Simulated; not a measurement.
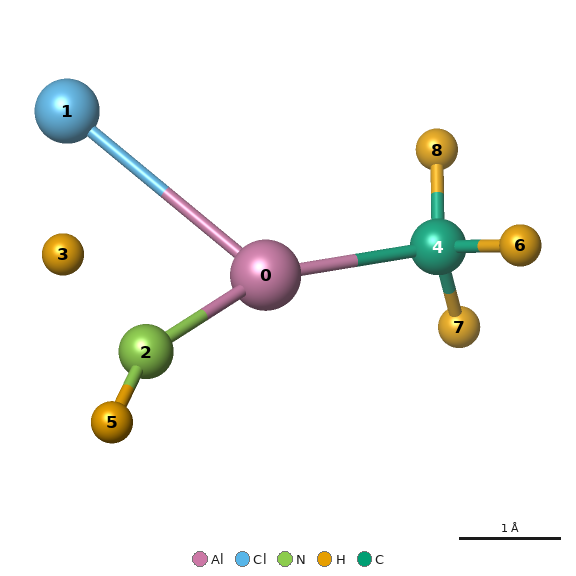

The structure as it stands in the input. Atoms are numbered from 0, in the order of the input.

The calculation was set up as follows.

```yaml
crystal:
  periodic: [false, false, false]
  atoms:
    - {symbol: Al, position_ang: [-0.184024, 0.050286, -0.099341]}
    - {symbol: Cl, position_ang: [0.735338, -0.716181, -2.409932]}
    - {symbol: N, position_ang: [-1.602617, 0.288516, -1.019761]}
    - {symbol: H, position_ang: [-0.895008, -0.150212, -2.062734]}
    - {symbol: C, position_ang: [0.953478, 0.002458, 1.457615]}
    - {symbol: H, position_ang: [-2.563825, 0.565219, -1.155176]}
    - {symbol: H, position_ang: [0.963975, 0.971476, 1.980634]}
    - {symbol: H, position_ang: [0.611996, -0.770548, 2.163932]}
    - {symbol: H, position_ang: [1.980688, -0.240915, 1.144663]}
basis:
  gaussian: {orbitals: def2-SVP}
hamiltonian: {xc: pbe0, dispersion: d4}
saddle:
  f_tol: 0.04
  max_steps: 70
  order_check: false
  mode_guess:
    - [-0.3533, 0.2945, 0.8879]
    - [-0.5728, 0.0270, -0.6907]
    - [-0.5302, 0.3287, 0.7815]
    - [1.4564, -0.6503, -0.9788]
    - [0.0000, 0.0000, 0.0000]
    - [0.0000, 0.0000, 0.0000]
    - [0.0000, 0.0000, 0.0000]
    - [0.0000, 0.0000, 0.0000]
    - [0.0000, 0.0000, 0.0000]
```

Result (its end):

```
mean field -21708.61774513 eV, -797.7769875040 hartree, gradient 2.5e-6 eV, S^2 0.000000; 0 other end points of the search recorded, 0 dependent functions left out
the calculation of the forces begins
reference -21708.61777957 eV, -797.7769887695 hartree; 24, 24 occupied and 65, 65 virtual orbitals, 931 factors
saddle step  43: F+E_penalty+E_count = -21708.71017642 eV  max|allowed force component| = 3.795e-2 eV/Å  curvature = -0.0043 eV/Å²  mode residual = 1.22e-1 eV/Å²  Δτ_max = 0.0509 Å  (21 rotations, 28 force calls, 408 SCF iters)  cluster: 3 rotations left out, max|force component along them| = 1.037e-7 eV/Å
Error: the saddle search stopped after 43 steps at a force within `saddle.f_tol`, on a geometry that it can call neither a saddle nor a minimum. The deciding curvature is -0.004 ± 0.004 eV/Å² (`saddle.curvature_tol` = 5.0e-2) with a residual of 1.22e-1 eV/Å² (`saddle.rotation.residual_tol` = 1.0e-1); the other curvature read beside it is +0.002 ± 0.162 eV/Å². A curvature within its tolerance of zero comes of noisy forces (tighten `saddle.dr2_threshold` and, under a hybrid functional on plane waves, `saddle.exx_energy_threshold`; in a Gaussian basis set `accuracy: high`), of a flat stretch of a valley (tighten `saddle.f_tol`), or of solves that end off the electron count, as they can under `cold` smearing where the levels leave a gap (set `scf.occupations.method` to `fixed`, `gaussian`, `fermi_dirac` or, not under a hybrid functional, `methfessel_paxton`). For a residual above its tolerance raise `saddle.rotation.max_rotations` and `saddle.rotation.max_unguided_rotations`, or loosen `saddle.rotation.residual_tol` where the forces' noise keeps it out of reach. The ± is a reading's asymmetry, taken as the error of a positive curvature. Such a curvature stays undecided where it or the other curvature read, less its own ±, is not over `saddle.curvature_tol`. A negative one must be confirmed at half of `saddle.amplitude`, with the atoms moved between the exchange–correlation grid's points (not under `hamiltonian.xc: hf`) and by an estimate at the nearby stationary point. Where `saddle.amplitude` is far under its default, raise it towards the default first. Otherwise see `saddle.amplitude`. From 35 of its steps this search moved with no negative curvature along its mode to follow. A search started from a geometry of this one does not count those moves and, where it converges, warns only of its own
F+E_penalty+E_count at the last step = -21708.71017642 eV
to start another search from the last step: its geometry and its mode (saddle.mode_guess, Cartesian):
  atoms:
    - { symbol: Al, position_ang: [-0.96914242, 0.52030214, 1.02629120] }
    - { symbol: Cl, position_ang: [1.77966717, -1.48381349, -4.49011799] }
    - { symbol: N, position_ang: [-2.34629613, 0.78294807, 0.21577987] }
    - { symbol: H, position_ang: [0.64327680, -1.04279772, -4.08173271] }
    - { symbol: C, position_ang: [0.76504106, 0.12654927, 1.78819920] }
    - { symbol: H, position_ang: [-3.22269455, 0.96870092, -0.23409981] }
    - { symbol: H, position_ang: [1.16936925, 0.97907658, 2.35340958] }
    - { symbol: H, position_ang: [0.71989114, -0.74682454, 2.45557672] }
    - { symbol: H, position_ang: [1.46088868, -0.10404224, 0.96659394] }
  mode_guess:
    - [-0.10647363, 0.07679365, 0.20477478]
    - [0.27000026, -0.19294012, -0.52010958]
    - [-0.15506026, 0.11048953, 0.30252548]
    - [0.31569940, -0.18209777, -0.40463304]
    - [-0.05730185, 0.03234896, 0.06834523]
    - [-0.13807895, 0.09739393, 0.26395855]
    - [0.02218213, 0.00388013, 0.05351516]
    - [-0.00493552, 0.00995413, 0.04197127]
    - [-0.14603160, 0.04417756, -0.01034784]
```

The run did not converge.

The calculation behind this (9 atoms in its input) lasted 99 s of wall time on 4 threads (processor not recorded). The program was a development build.
